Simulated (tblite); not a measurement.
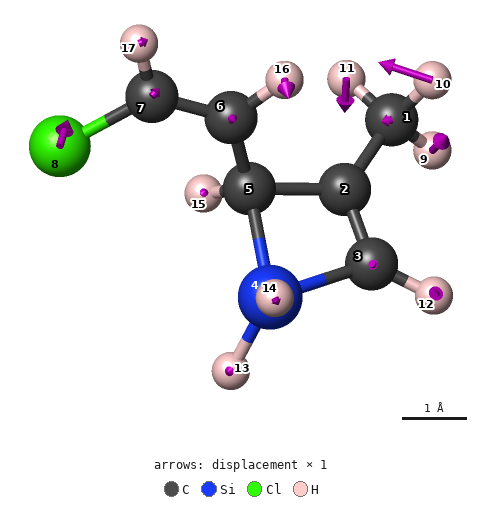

This is a relaxation of C₆H₉ClSi. The starting structure is drawn; purple arrows show the displacements, at their true length. The two geometries are superimposed by the best rigid fit.

The picture is a ball-and-stick view, seen at a tilt.

Theory: tblite, GFN2-xTB geometry optimisation, gas phase. 

Question: What did the optimiser do to the structure, and how much energy did it gain?

Answer: The largest move after the best rigid fit is that of H10, 0.90 Å. By element the largest moves are H 0.90 Å, Cl 0.58 Å, C 0.18 Å, Si 0.14 Å. Some distances before and after: C1–C2 1.570 → 1.483 Å, C2–C5 1.574 → 1.513 Å, Si4–C5 1.914 → 1.958 Å, C3–Si4 1.852 → 1.879 Å. Among the angles between lasting bonds that change: Si4–C3–H12 131.2° → 137.9°, C3–Si4–H13 113.1° → 118.9°, C3–Si4–H14 112.8° → 118.4°. Among other motions, torsion angles change about C1–C2 by about 45°. After 99 geometry steps the energy has fallen by 35.0 kJ/mol. Cost: 1.4 s on 1 thread of Arm Neoverse N1, on a shared host.
